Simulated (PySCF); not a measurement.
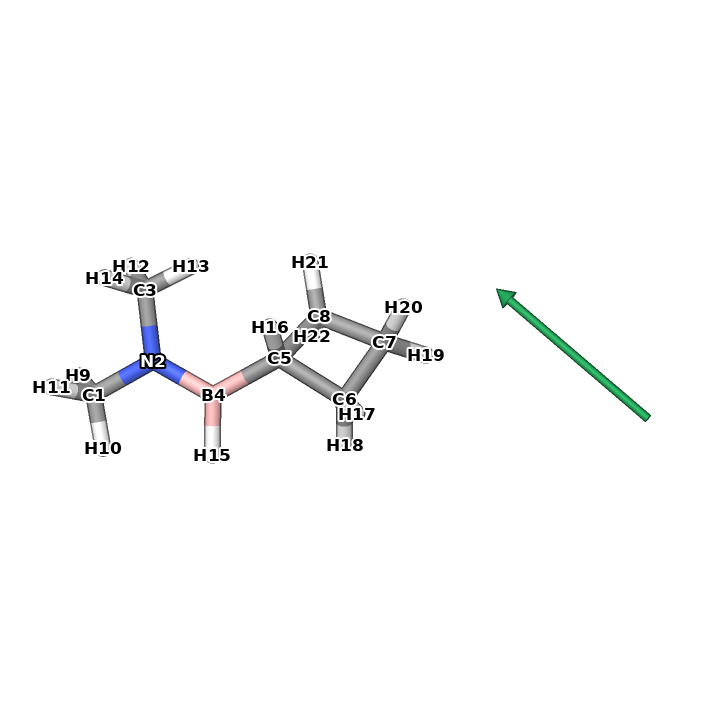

The arrow beside the molecule shows the direction of the dipole moment, from the negative to the positive end (its length means nothing). Computed geometry: PBE0-D3(BJ)/def2-SVP optimisation. No frequency run is at hand to confirm it as a minimum. Properties computed with PBE0/pcSseg-1 in chloroform (IEF-PCM) (PySCF 2.14.0).

Q: How large is the dipole moment?

A: 2.20 D; it points from the side of H17, H18, H19 to the side of H12, H14 (the outermost atoms at the two ends).

Timing: the PBE0/pcSseg-1 NMR shielding run behind this (22 atoms in its input) took 53 s of wall time on one thread (processor not recorded).
